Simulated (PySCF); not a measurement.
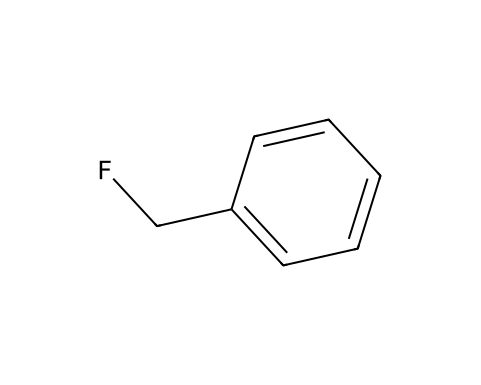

Structural formula above. Computed geometry: PBE0-D3(BJ)/def2-TZVP optimisation. No frequency run is at hand to confirm it as a minimum.

Describe the 3D structure.

The molecule is C₇H₇F. SMILES: `FCc1ccccc1`. Independent rings (smallest set): 1 of 6 members, 1 of them aromatic. Among its groups: C–F bond. This geometry has C1 symmetry. Coordination: 1 C tetrahedral; 6 C trigonal planar.

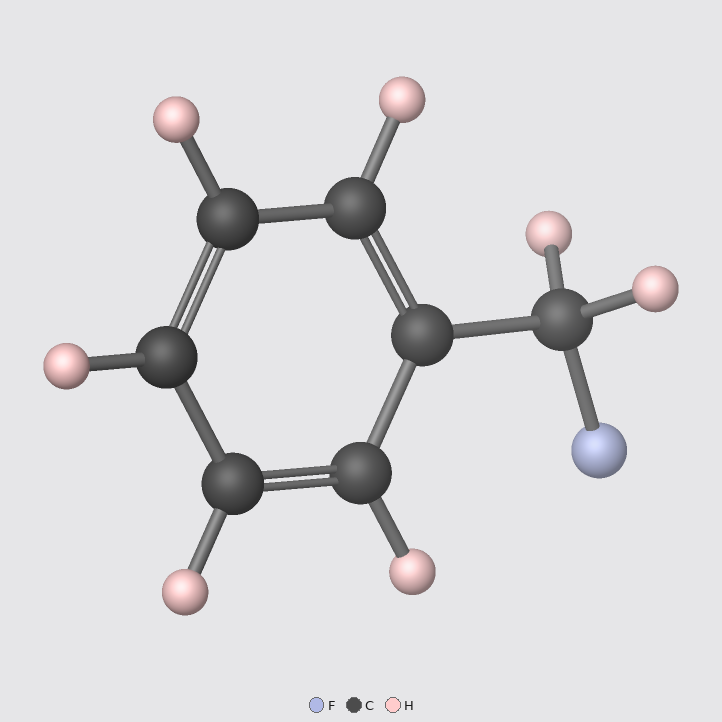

Cost: the PBE0-D3(BJ)/def2-TZVP geometry optimisation behind this took 6.2 min (wall time) on 2 threads of Intel Xeon at 2.5 GHz. Shared host.
